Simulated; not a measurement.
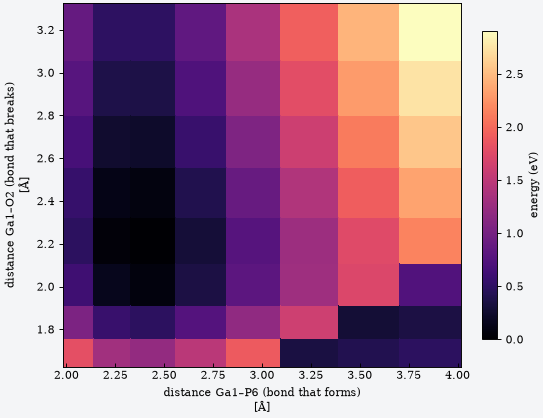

Energy landscape of the reacting system GaH6OP (fragments GaH₃O + H₃P where the first distance is long, GaH₄P + H₂O where the second is long). The first coordinate is: distance Ga1–P6 (bond that forms); the second: distance Ga1–O2 (bond that breaks). Relaxed at each point: all other coordinates. The grid has 8 × 8 points. Points are written as (first, second). Energies: eV, counted from the lowest grid point. Energies and slopes of some neighbouring points disagree (a jump in structure or state, or too coarse a mesh). The reference is spin-restricted, so regions where a bond is pulled apart into radicals lie too high. The calculation used an electronic-structure code, RKS r2SCAN-D4/def2-SVP.

Drawn: one coloured cell a grid point. 

Question: Summarise what can be read from the map.

Answer: The lowest grid point is at (2.437 Å, 2.212 Å). Some other grid points that lie below all their computed neighbours, which need not make them true minima: (3.546 Å, 1.824 Å) (0.29 eV higher). The highest grid point, (3.861 Å, 3.192 Å), lies 2.91 eV above the lowest.

The input of one point:

```yaml
crystal:
  periodic: [false, false, false]
  atoms:
    - { symbol: Ga, position_ang: [-0.701338, 0.982147, -0.12232] }
    - { symbol: O, position_ang: [1.330846, 0.289619, -0.654843] }
    - { symbol: H, position_ang: [-1.24665, 1.038503, -1.588539] }
    - { symbol: H, position_ang: [-0.340491, 2.295432, 0.634242] }
    - { symbol: H, position_ang: [1.34625, -0.500576, -0.08278] }
    - { symbol: P, position_ang: [-1.159227, -1.022369, 1.185817] }
    - { symbol: H, position_ang: [1.354482, -0.061652, -1.558374] }
    - { symbol: H, position_ang: [0.063814, -1.037597, 1.940058] }
    - { symbol: H, position_ang: [-0.647785, -1.983308, 0.246739] }
basis:
  gaussian: { orbitals: def2-SVP }
hamiltonian:
  xc: r2scan
  dispersion: d4
output:
  forces: true
relax:
  f_tol: 0.02
  max_steps: 50
  escape_saddle: false
  constraints: [{ distance: [0, 5] }, { distance: [0, 1] }]
scf:
  lower_state_search: "off"
```

The whole map (64 points run) took 43 min on 1 thread of Arm Neoverse V1, on a shared host.
